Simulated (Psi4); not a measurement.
# Energy and gradient calculation, with input and output: CH6BFSi

System: CH6BFSi, SMILES CB(F)[SiH3].
Method: PBE0/cc-pVDZ, RKS (Psi4 1.11).

The geometry comes from this level: PBE0-D4/def2-TZVP.

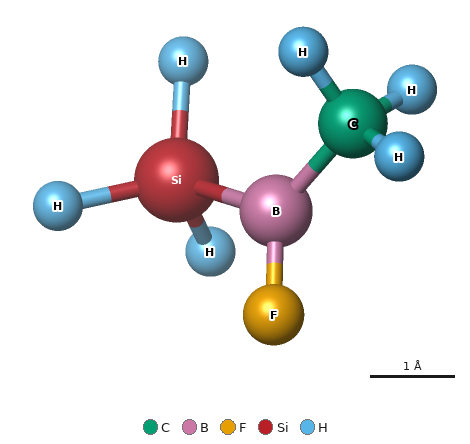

Figure 1. The input geometry (ball-and-stick view, seen at a tilt).

**Input file (calc.py)**
```python
import psi4

psi4.set_memory(1600000000)
psi4.set_num_threads(1)
psi4.set_output_file('psi4.out', False)

mol = psi4.geometry("""
C     -0.194700     1.062600    -1.173800
B      0.436400    -0.202200    -0.521600
F      1.334700    -0.902100    -1.212300
Si    -0.009900    -0.900200     1.348500
H     -0.019200     1.937900    -0.537600
H      0.178600     1.270800    -2.178600
H     -1.285200     0.955600    -1.212600
H     -0.585400    -2.272200     1.261900
H     -0.994000    -0.026800     2.045400
H      1.222000    -0.974700     2.183600
units angstrom
symmetry c1
""")

psi4.set_options({
    'basis': 'cc-pVDZ',
    'scf_type': 'df',
    'guess': 'sapgau',
})

E = psi4.gradient("PBE0")
print('gradient / Eh bohr^-1')
print(E.np.round(6))
```

Hardware: 1 thread of Intel Xeon @ 2.50GHz (Skylake/Cascade Lake), 64 GiB of memory available, shared host.

Launched with:
```bash
python calc.py
```

**Output**
```
Psi4 1.11 release

gradient() will perform analytic gradient computation.

   => Loading Basis Set <=

    Name: CC-PVDZ
    Role: ORBITAL
    Keyword: BASIS

         ---------------------------------------------------------
                                   SCF
                              RKS Reference
                        1 Threads,   1525 MiB Core
         ---------------------------------------------------------

  ==> Geometry <==

    Molecular point group: c1
    Full point group: C1

    Geometry (in Angstrom), charge = 0, multiplicity = 1:

       Center              X                  Y                   Z               Mass
    ------------   -----------------  -----------------  -----------------  -----------------
         C           -0.537366167146     1.469017954167    -1.126995650158    12.000000000000
         B            0.093733832854     0.204217954167    -0.474795650158    11.009305360000
         F            0.992033832854    -0.495682045833    -1.165495650158    18.998403162730
         SI          -0.352566167146    -0.493782045833     1.395304349842    27.976926534650
         H           -0.361866167146     2.344317954167    -0.490795650158     1.007825032230
         H           -0.164066167146     1.677217954167    -2.131795650158     1.007825032230
         H           -1.627866167146     1.362017954167    -1.165795650158     1.007825032230
         H           -0.928066167146    -1.865782045833     1.308704349842     1.007825032230
         H           -1.336666167146     0.379617954167     2.092204349842     1.007825032230
         H            0.879333832854    -0.568282045833     2.230404349842     1.007825032230

  Running in c1 symmetry.

  Rotational constants: A =      0.27083  B =      0.11903  C =      0.08646 [cm^-1]
  Rotational constants: A =   8119.27133  B =   3568.43802  C =   2591.99025 [MHz]
  Nuclear repulsion =  144.503085641562933

  Charge       = 0
  Multiplicity = 1
  Electrons    = 40
  Nalpha       = 20
  Nbeta        = 20

  ==> Algorithm <==

  SCF Algorithm Type is DF.
  DIIS enabled.
  MOM disabled.
  Fractional occupation disabled.
  Guess Type is SAPGAU.
  Energy threshold   = 1.00e-08
  Density threshold  = 1.00e-08
  Integral threshold = 1.00e-12

  ==> Primary Basis <==

  Basis Set: CC-PVDZ
    Blend: CC-PVDZ
    Number of shells: 44
    Number of basis functions: 90
    Number of Cartesian functions: 94
    Spherical Harmonics?: true
    Max angular momentum: 2

  ==> DFT Potential <==

   => LibXC <=

    Version 7.1.2

   => Composite Functional: PBE0 <=

    PBE0 Hyb-GGA Exchange-Correlation Functional

    Deriv               =              1
    GGA                 =           TRUE
    Meta                =          FALSE

    Exchange Hybrid     =           TRUE
    MP2 Hybrid          =          FALSE

   => Exchange Functionals <=

    0.7500   Perdew, Burke & Ernzerhof

   => Exact (HF) Exchange <=

    0.2500               HF

   => Correlation Functionals <=

    1.0000   Perdew, Burke & Ernzerhof

   => LibXC Density Thresholds  <==

    XC_HYB_GGA_XC_PBEH:  1.00E-15

   => Molecular Quadrature <=

    Radial Scheme          =       TREUTLER
    Pruning Scheme         =           NONE
    Nuclear Scheme         =       TREUTLER

    Blocking Scheme        =         OCTREE
    BS radius alpha        =              1
    Pruning alpha          =              1
    Radial Points          =             75
    Spherical Points       =            302
    Total Points           =         215576
    Total Blocks           =           1658
    Max Points             =            256
    Max Functions          =             90
    Weights Tolerance      =       1.00E-15

   => Loading Basis Set <=

    Name: (CC-PVDZ AUX)
    Role: JKFIT
    Keyword: DF_BASIS_SCF

   => Loading Basis Set <=

    Name: SAP_HELFEM_LARGE
    Role: ORBITAL
    Keyword: SAPGAU_BASIS

  ==> Integral Setup <==

  DFHelper Memory: AOs need 0.031 GiB; user supplied 0.665 GiB.
  SCF_SUBTYPE=INCORE selected. In-core MEM_DF algorithm will be used.
  Using in-core AOs.

  ==> MemDFJK: Density-Fitted J/K Matrices <==

    J tasked:                   Yes
    K tasked:                   Yes
    wK tasked:                   No
    Memory [MiB]:               681
    Algorithm:                 Core
    Schwarz Cutoff:           1E-12
    Mask sparsity (%):       0.5432
    Fitting Condition:        1E-10

   => Auxiliary Basis Set <=

  Basis Set: (CC-PVDZ AUX)
    Blend: CC-PVDZ-JKFIT
    Number of shells: 162
    Number of basis functions: 460
    Number of Cartesian functions: 523
    Spherical Harmonics?: true
    Max angular momentum: 3

  Cached 100.0% of DFT collocation blocks in 0.452 [GiB].

  Minimum eigenvalue in the overlap matrix is 4.7551238733E-03.
  Reciprocal condition number of the overlap matrix is 8.9939672934E-04.
    Using symmetric orthogonalization.

  ==> Pre-Iterations <==

   -------------------------------------------------------
    Irrep   Nso     Nmo     Nalpha   Nbeta   Ndocc  Nsocc
   -------------------------------------------------------
     A         90      90      20      20      20       0
   -------------------------------------------------------
    Total      90      90      20      20      20       0
   -------------------------------------------------------

  ==> Iterations <==

                           Total Energy        Delta E     RMS |[F,P]|

   @DF-RKS iter   1:  -454.44471989003949   -4.54445e+02   1.49405e-02 ADIIS/DIIS
   @DF-RKS iter   2:  -451.62726873657834    2.81745e+00   2.02507e-02 ADIIS/DIIS
   @DF-RKS iter   3:  -455.58045833555610   -3.95319e+00   2.95667e-03 ADIIS/DIIS
   @DF-RKS iter   4:  -455.63012352952524   -4.96652e-02   1.34294e-03 ADIIS/DIIS
   @DF-RKS iter   5:  -455.63874701447469   -8.62348e-03   3.83550e-04 ADIIS/DIIS
   @DF-RKS iter   6:  -455.63927823416213   -5.31220e-04   1.25594e-04 ADIIS/DIIS
   @DF-RKS iter   7:  -455.63932306539709   -4.48312e-05   4.04189e-05 DIIS
   @DF-RKS iter   8:  -455.63932847119247   -5.40580e-06   6.65145e-06 DIIS
   @DF-RKS iter   9:  -455.63932866858528   -1.97393e-07   9.19665e-07 DIIS
   @DF-RKS iter  10:  -455.63932867404952   -5.46424e-09   2.01204e-07 DIIS
   @DF-RKS iter  11:  -455.63932867425603   -2.06512e-10   4.05126e-08 DIIS
   @DF-RKS iter  12:  -455.63932867426729   -1.12550e-11   8.06282e-09 DIIS
  Energy and wave function converged.

  ==> Post-Iterations <==

   Electrons on quadrature grid:
      Ntotal   =   39.9999707670 ; deviation = -2.923e-05

    Orbital Energies [Eh]
    ---------------------

    Doubly Occupied:

       1A    -66.244384     2A    -24.793103     3A    -10.219593
       4A     -6.848486     5A     -5.319411     6A     -3.653098
       7A     -3.653079     8A     -3.651966     9A     -1.247620
      10A     -0.735225    11A     -0.578340    12A     -0.545633
      13A     -0.478138    14A     -0.475768    15A     -0.433048
      16A     -0.415866    17A     -0.392551    18A     -0.353776
      19A     -0.351638    20A     -0.288361

    Virtual:

      21A     -0.037920    22A      0.052619    23A      0.063818
      24A      0.078695    25A      0.087585    26A      0.110060
      27A      0.133942    28A      0.155373    29A      0.175209
      30A      0.259213    31A      0.287220    32A      0.296316
      33A      0.335059    34A      0.335727    35A      0.355008
      36A      0.367692    37A      0.368681    38A      0.413904
      39A      0.469012    40A      0.470242    41A      0.510975
      42A      0.516322    43A      0.540053    44A      0.591595
      45A      0.601973    46A      0.626869    47A      0.638593
      48A      0.691371    49A      0.730240    50A      0.746361
      51A      0.802885    52A      0.864341    53A      0.889564
      54A      0.928944    55A      0.973228    56A      1.024252
      57A      1.142337    58A      1.241543    59A      1.246704
      60A      1.248640    61A      1.317461    62A      1.339309
      63A      1.407948    64A      1.412873    65A      1.423927
      66A      1.462468    67A      1.529267    68A      1.552517
      69A      1.643802    70A      1.650145    71A      1.669143
      72A      1.681281    73A      1.736077    74A      1.793256
      75A      1.883092    76A      1.908103    77A      2.005157
      78A      2.008913    79A      2.024956    80A      2.151926
      81A      2.202586    82A      2.289052    83A      2.443209
      84A      2.484642    85A      2.525910    86A      3.589286
      87A      3.597009    88A      3.743095    89A      3.874290
      90A      4.055792

    Final Occupation by Irrep:
              A
    DOCC [    20 ]
    NA   [    20 ]
    NB   [    20 ]

  @DF-RKS Final Energy:  -455.63932867426729

   => Energetics <=

    Nuclear Repulsion Energy =            144.5030856415629330
    One-Electron Energy =                -915.8825353337408615
    Two-Electron Energy =                 348.1525032503211605
    DFT Exchange-Correlation Energy =     -32.4123822324105717
    Empirical Dispersion Energy =           0.0000000000000000
    VV10 Nonlocal Energy =                  0.0000000000000000
    Total Energy =                       -455.6393286742672899

Computation Completed

Properties will be evaluated at   0.000000,   0.000000,   0.000000 [a0]

Properties computed using the SCF density matrix

 Multipole Moments:

 ------------------------------------------------------------------------------------
     Multipole            Electronic (a.u.)      Nuclear  (a.u.)        Total (a.u.)
 ------------------------------------------------------------------------------------

 L = 1.  Multiply by 2.5417464519 to convert [e a0] to [Debye]
 Dipole X            :          4.1006789           -4.3508047           -0.2501258
 Dipole Y            :         -2.9535034            3.3830220            0.4295187
 Dipole Z            :         -3.4624865            3.3103731           -0.1521135
 Magnitude           :                                                    0.5197958

 ------------------------------------------------------------------------------------

	total time  =         11 seconds =       0.18 minutes

         ------------------------------------------------------------
                                   SCF GRAD
         ------------------------------------------------------------

  ==> Geometry <==

    Molecular point group: c1
    Full point group: C1

    Geometry (in Angstrom), charge = 0, multiplicity = 1:

       Center              X                  Y                   Z               Mass
    ------------   -----------------  -----------------  -----------------  -----------------
         C           -0.537366167146     1.469017954167    -1.126995650158    12.000000000000
         B            0.093733832854     0.204217954167    -0.474795650158    11.009305360000
         F            0.992033832854    -0.495682045833    -1.165495650158    18.998403162730
         SI          -0.352566167146    -0.493782045833     1.395304349842    27.976926534650
         H           -0.361866167146     2.344317954167    -0.490795650158     1.007825032230
         H           -0.164066167146     1.677217954167    -2.131795650158     1.007825032230
         H           -1.627866167146     1.362017954167    -1.165795650158     1.007825032230
         H           -0.928066167146    -1.865782045833     1.308704349842     1.007825032230
         H           -1.336666167146     0.379617954167     2.092204349842     1.007825032230
         H            0.879333832854    -0.568282045833     2.230404349842     1.007825032230

  Nuclear repulsion =  144.503085641562933

  ==> Basis Set <==

  Basis Set: CC-PVDZ
    Blend: CC-PVDZ
    Number of shells: 44
    Number of basis functions: 90
    Number of Cartesian functions: 94
    Spherical Harmonics?: true
    Max angular momentum: 2

  ==> DFJKGrad: Density-Fitted SCF Gradients <==

    Gradient:                    1
    J tasked:                  Yes
    K tasked:                  Yes
    wK tasked:                  No
    Integrals threads:           1
    Memory [MiB]:             1144
    Schwarz Cutoff:          1E-12
    Fitting Condition:       1E-10

   => Auxiliary Basis Set <=

  Basis Set: (CC-PVDZ AUX)
    Blend: CC-PVDZ-JKFIT
    Number of shells: 162
    Number of basis functions: 460
    Number of Cartesian functions: 523
    Spherical Harmonics?: true
    Max angular momentum: 3

  ==> DFT Potential <==

   => LibXC <=

    Version 7.1.2

   => Composite Functional: PBE0 <=

    PBE0 Hyb-GGA Exchange-Correlation Functional

    Deriv               =              1
    GGA                 =           TRUE
    Meta                =          FALSE

    Exchange Hybrid     =           TRUE
    MP2 Hybrid          =          FALSE

   => Exchange Functionals <=

    0.7500   Perdew, Burke & Ernzerhof

   => Exact (HF) Exchange <=

    0.2500               HF

   => Correlation Functionals <=

    1.0000   Perdew, Burke & Ernzerhof

   => LibXC Density Thresholds  <==

    XC_HYB_GGA_XC_PBEH:  1.00E-15

   => Molecular Quadrature <=

    Radial Scheme          =       TREUTLER
    Pruning Scheme         =           NONE
    Nuclear Scheme         =       TREUTLER

    Blocking Scheme        =         OCTREE
    BS radius alpha        =              1
    Pruning alpha          =              1
    Radial Points          =             75
    Spherical Points       =            302
    Total Points           =         215576
    Total Blocks           =           1658
    Max Points             =            256
    Max Functions          =             90
    Weights Tolerance      =       1.00E-15

  -Total Gradient:
     Atom            X                  Y                   Z
    ------   -----------------  -----------------  -----------------
       1       -0.001718230420     0.003117355249    -0.001324504256
       2        0.006156962424    -0.004535007800    -0.005144530346
       3       -0.007217147842     0.005816914561     0.005265640935
       4       -0.000737034546    -0.001777248107     0.003862753556
       5       -0.000958759675    -0.004273235181    -0.003405492386
       6       -0.002012622267    -0.001033808552     0.005322809161
       7        0.005482830994     0.000731449775     0.000032410025
       8        0.001630642481     0.004089072016     0.000056108730
       9        0.002920981117    -0.002467606879    -0.002214737247
      10       -0.003525512525     0.000374085569    -0.002564932336

	total time  =          3 seconds =       0.05 minutes
```

**Standard output**
```
gradient / Eh bohr^-1
[[-1.718e-03  3.117e-03 -1.325e-03]
 [ 6.157e-03 -4.535e-03 -5.145e-03]
 [-7.217e-03  5.817e-03  5.266e-03]
 [-7.370e-04 -1.777e-03  3.863e-03]
 [-9.590e-04 -4.273e-03 -3.405e-03]
 [-2.013e-03 -1.034e-03  5.323e-03]
 [ 5.483e-03  7.310e-04  3.200e-05]
 [ 1.631e-03  4.089e-03  5.600e-05]
 [ 2.921e-03 -2.468e-03 -2.215e-03]
 [-3.526e-03  3.740e-04 -2.565e-03]]
```

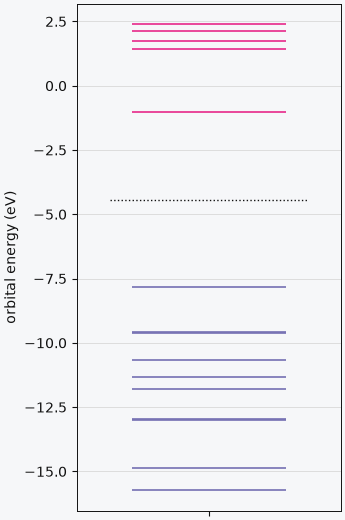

Figure 2. Orbital energies near the frontier; the dotted line parts filled from empty levels, and levels within 0.02 eV of each other stand side by side. Highest filled −7.85 eV, lowest empty −1.03 eV, 6.82 eV apart.

**Key numbers**

| quantity | value |
| --- | --- |
| outcome | converged |
| total energy | −455.639329 hartree |
| basis functions | 90 |
| largest force | 0.548 eV/Å |
| HOMO | −7.85 eV |
| LUMO | −1.03 eV |
| dipole moment | 1.32 D |
| wall time | 17 s |
| peak memory | 0.71 GiB |
